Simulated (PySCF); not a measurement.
## Geometry relaxation of C4H4F2

- system: C4H4F2
- method: PBE0-D3(BJ)/def2-SVP geometry optimisation, gas phase (PySCF 2.14.0)

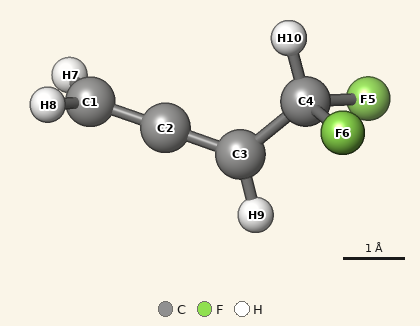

The starting structure (ball-and-stick view, seen at a tilt; atoms are numbered from 1 in the order of the input).

**Results in brief**

| quantity | value |
| --- | --- |
| outcome | converged |
| total energy | −353.812373 hartree |
| dipole moment | 2.44 D |
| point group | C1 |
| hardware | 1 CPU thread, shared host |
| wall time | 31 s |
| peak memory | 0.42 GiB |

**Input**
```
{"job": {"xc": "PBE0", "basis": "def2-SVP", "d3": "d3bj", "grid": 1, "shake": 0.01, "kind": "geom"}, "charge": 0, "multiplicity": 1}
C      2.013360    -0.279080     0.669950
C      0.842490    -0.355840     0.075500
C     -0.324860    -0.444300    -0.521430
C     -1.406810     0.493710    -0.228340
F     -2.533560    -0.199410     0.201760
F     -1.844010     1.135630    -1.358400
H      2.214070    -0.778970     1.584010
H      2.804330     0.351240     0.249760
H     -0.514280    -1.198160    -1.231480
H     -1.200300     1.254260     0.537610
```

The first line tells a small driver script what to run in PySCF; the rest is the geometry in Å.

Command:
```bash
OMP_NUM_THREADS=1 python <driver script> task.json out
```

**What the program printed**
```
step   0  E = -353.80757652  max force = 0.049694
step   1  E = -353.81168370  max force = 0.012753
step   2  E = -353.81218701  max force = 0.003703
step   3  E = -353.81231696  max force = 0.001100
step   4  E = -353.81235304  max force = 0.001074
step   5  E = -353.81236312  max force = 0.000767
step   6  E = -353.81236876  max force = 0.000486
step   7  E = -353.81237207  max force = 0.000495
step   8  E = -353.81237255  max force = 0.000404
optimisation converged
```

**Trajectory as extended XYZ (Å, eV, eV/Å), 9 frames, from step=0 to step=8**
```
10
Properties=species:S:1:pos:R:3:forces:R:3 step=0 energy=-9627.59454
C     2.0134   -0.2791    0.6700   -0.8492   0.7531  -1.3889
C     0.8425   -0.3558    0.0755    0.4909  -0.1072   0.2222
C    -0.3249   -0.4443   -0.5214    1.1974   0.9098   1.1538
C    -1.4068    0.4937   -0.2283   -2.5554   0.3040  -0.1406
F    -2.5336   -0.1994    0.2018    0.9309   0.2388  -0.0814
F    -1.8440    1.1356   -1.3584    0.6074  -0.1866   0.3361
H     2.2141   -0.7790    1.5840    0.1948  -0.6649   1.1066
H     2.8043    0.3512    0.2498    0.0190  -0.0487  -0.0467
H    -0.5143   -1.1982   -1.2315   -0.3576  -1.1889  -1.1699
H    -1.2003    1.2543    0.5376    0.3218  -0.0093   0.0088
10
Properties=species:S:1:pos:R:3:forces:R:3 step=1 energy=-9627.70630
C     1.9559   -0.2885    0.7574    0.0607  -0.1924   0.2648
C     0.8138   -0.4188    0.1398    0.0244   0.1884  -0.0678
C    -0.3245   -0.4699   -0.5016   -0.2554  -0.3077  -0.0285
C    -1.4299    0.5212   -0.2826    0.6558  -0.0284  -0.1226
F    -2.5990   -0.1106   -0.0669   -0.0527   0.0397   0.0002
F    -1.5546    1.2627   -1.4076   -0.3021   0.0915  -0.0553
H     2.1513   -0.7945    1.7148   -0.0300   0.0752  -0.1663
H     2.7586    0.3198    0.3298    0.0156   0.0286  -0.0090
H    -0.5182   -1.2464   -1.2612    0.0346   0.1594   0.1498
H    -1.2063    1.2033    0.5566   -0.1508  -0.0544   0.0347
10
Properties=species:S:1:pos:R:3:forces:R:3 step=2 energy=-9627.72000
C     1.9595   -0.2915    0.7627   -0.0278  -0.0690   0.0369
C     0.8225   -0.4066    0.1304    0.0616   0.1046  -0.0336
C    -0.3158   -0.4672   -0.5127   -0.0891   0.0476  -0.0296
C    -1.4163    0.5253   -0.2941    0.0898   0.0633  -0.0470
F    -2.5722   -0.1173   -0.0394   -0.1904  -0.1660   0.0656
F    -1.6207    1.2587   -1.4159    0.0880  -0.0458   0.0484
H     2.1374   -0.8033    1.7146   -0.0145   0.0183  -0.0082
H     2.7726    0.3146    0.3494    0.0006  -0.0090  -0.0110
H    -0.5115   -1.2461   -1.2608    0.0154   0.0318   0.0141
H    -1.2083    1.2118    0.5441    0.0664   0.0242  -0.0355
10
Properties=species:S:1:pos:R:3:forces:R:3 step=3 energy=-9627.72354
C     1.9618   -0.2901    0.7617   -0.0177  -0.0176  -0.0160
C     0.8275   -0.3917    0.1228    0.0088   0.0566  -0.0223
C    -0.3128   -0.4569   -0.5170   -0.0078   0.0122   0.0127
C    -1.4192    0.5228   -0.2937   -0.0009   0.0329  -0.0125
F    -2.5675   -0.1357   -0.0191   -0.0247  -0.0242   0.0153
F    -1.6404    1.2450   -1.4184    0.0214  -0.0435   0.0386
H     2.1244   -0.8043    1.7137    0.0038  -0.0088   0.0228
H     2.7844    0.3078    0.3551   -0.0024  -0.0038   0.0017
H    -0.5066   -1.2374   -1.2614    0.0100  -0.0164  -0.0290
H    -1.2044    1.2189    0.5346    0.0094   0.0126  -0.0114
10
Properties=species:S:1:pos:R:3:forces:R:3 step=4 energy=-9627.72452
C     1.9625   -0.2872    0.7601    0.0010   0.0065  -0.0160
C     0.8317   -0.3777    0.1140    0.0003  -0.0098   0.0012
C    -0.3094   -0.4501   -0.5235    0.0244  -0.0006   0.0281
C    -1.4204    0.5201   -0.2917   -0.0552  -0.0144  -0.0055
F    -2.5590   -0.1490    0.0072    0.0262   0.0227   0.0070
F    -1.6646    1.2264   -1.4196   -0.0105   0.0038  -0.0093
H     2.1138   -0.8077    1.7110    0.0047  -0.0068   0.0088
H     2.7916    0.3080    0.3636    0.0029   0.0020   0.0055
H    -0.4992   -1.2322   -1.2678    0.0056  -0.0027  -0.0217
H    -1.1999    1.2277    0.5251    0.0006  -0.0008   0.0019
10
Properties=species:S:1:pos:R:3:forces:R:3 step=5 energy=-9627.72479
C     1.9680   -0.2874    0.7588    0.0040   0.0085  -0.0075
C     0.8369   -0.3690    0.1118   -0.0339   0.0001   0.0226
C    -0.3061   -0.4416   -0.5223    0.0136  -0.0290  -0.0173
C    -1.4266    0.5188   -0.2920   -0.0233  -0.0062   0.0394
F    -2.5558   -0.1586    0.0243    0.0387   0.0230  -0.0097
F    -1.6868    1.2110   -1.4246   -0.0108  -0.0008  -0.0138
H     2.1151   -0.8161    1.7063    0.0054   0.0000  -0.0026
H     2.8002    0.3078    0.3689    0.0027   0.0008   0.0028
H    -0.4910   -1.2234   -1.2687    0.0045   0.0016  -0.0162
H    -1.2068    1.2368    0.5161   -0.0009   0.0019   0.0023
10
Properties=species:S:1:pos:R:3:forces:R:3 step=6 energy=-9627.72494
C     1.9664   -0.2844    0.7578    0.0018   0.0070  -0.0028
C     0.8363   -0.3670    0.1092   -0.0080  -0.0250   0.0182
C    -0.3056   -0.4431   -0.5265    0.0062   0.0014  -0.0120
C    -1.4262    0.5165   -0.2900   -0.0057  -0.0174   0.0217
F    -2.5511   -0.1608    0.0389    0.0107   0.0117  -0.0073
F    -1.6970    1.2036   -1.4235   -0.0113   0.0014  -0.0082
H     2.1143   -0.8166    1.7034    0.0018   0.0037  -0.0058
H     2.7978    0.3147    0.3721    0.0003   0.0014  -0.0005
H    -0.4878   -1.2223   -1.2768    0.0040   0.0135  -0.0008
H    -1.2001    1.2376    0.5136    0.0002   0.0023  -0.0025
10
Properties=species:S:1:pos:R:3:forces:R:3 step=7 energy=-9627.72503
C     1.9668   -0.2823    0.7566    0.0040   0.0059   0.0003
C     0.8362   -0.3665    0.1089    0.0049  -0.0255   0.0149
C    -0.3047   -0.4427   -0.5285   -0.0044   0.0183  -0.0082
C    -1.4276    0.5138   -0.2873    0.0132  -0.0109  -0.0023
F    -2.5479   -0.1646    0.0520   -0.0111  -0.0086   0.0075
F    -1.7091    1.1946   -1.4223   -0.0016   0.0061  -0.0055
H     2.1193   -0.8179    1.6996   -0.0038   0.0017  -0.0054
H     2.7954    0.3218    0.3727   -0.0016   0.0026  -0.0035
H    -0.4836   -1.2174   -1.2843    0.0006   0.0105   0.0041
H    -1.1977    1.2395    0.5111   -0.0003  -0.0002  -0.0019
10
Properties=species:S:1:pos:R:3:forces:R:3 step=8 energy=-9627.72505
C     1.9680   -0.2800    0.7546    0.0030   0.0008   0.0058
C     0.8367   -0.3661    0.1085    0.0048  -0.0116  -0.0005
C    -0.3034   -0.4410   -0.5305   -0.0055   0.0200  -0.0055
C    -1.4294    0.5106   -0.2844    0.0208   0.0025  -0.0103
F    -2.5438   -0.1709    0.0670   -0.0195  -0.0146   0.0073
F    -1.7229    1.1850   -1.4207    0.0022  -0.0006   0.0047
H     2.1242   -0.8194    1.6947   -0.0002   0.0004  -0.0010
H     2.7934    0.3296    0.3722   -0.0035   0.0012  -0.0033
H    -0.4793   -1.2108   -1.2917   -0.0013   0.0023   0.0037
H    -1.1965    1.2412    0.5087   -0.0007  -0.0005  -0.0008
```

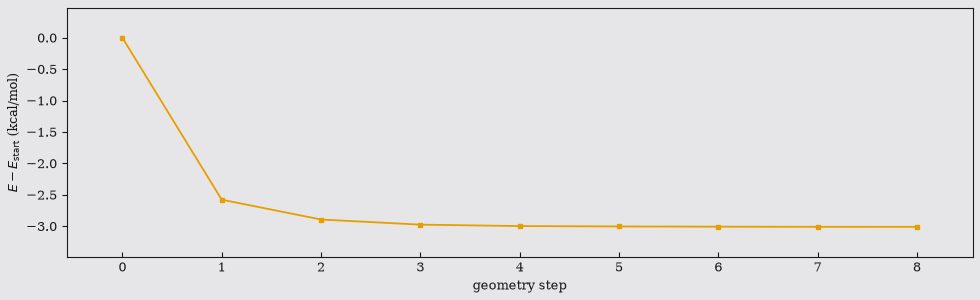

Progress of the relaxation, step by step (steps are counted from 0).

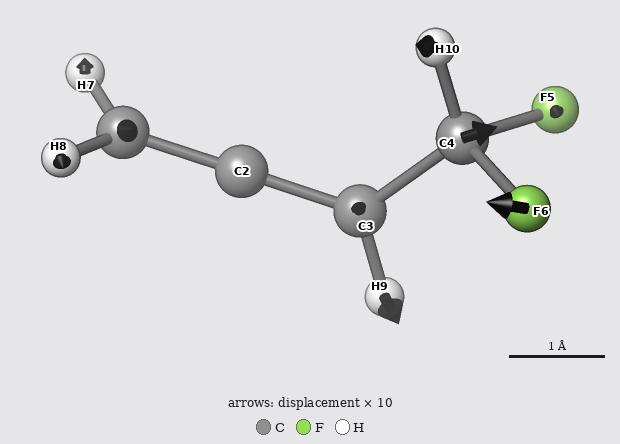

The starting structure with the displacements as black arrows, magnified 10 times (ball-and-stick view, seen at a tilt). The two geometries are laid on each other by the best rigid fit. Over 8 geometry steps the energy falls by 3.01 kcal/mol. Largest force component: 2.6 eV/Å at the start, 0.021 eV/Å at the end. The atom that moves furthest after the best rigid fit is F6 (0.047 Å). By element the largest moves are F 0.047 Å, H 0.041 Å, C 0.040 Å. Among the contacts that change: C3–H9 1.053 → 1.097 Å, C4–F5 1.391 → 1.353 Å, C1–H7 1.061 → 1.095 Å, C3–C4 1.462 → 1.495 Å. Among the angles that change: C3–C4–H10 116.4° → 112.4°, F5–C4–F6 103.3° → 106.9°, F5–C4–H10 106.4° → 108.7°. (Atoms are counted from 1 in the order of the input.)

Hardware used: one thread of Arm Neoverse V1. The machine was shared with other jobs.
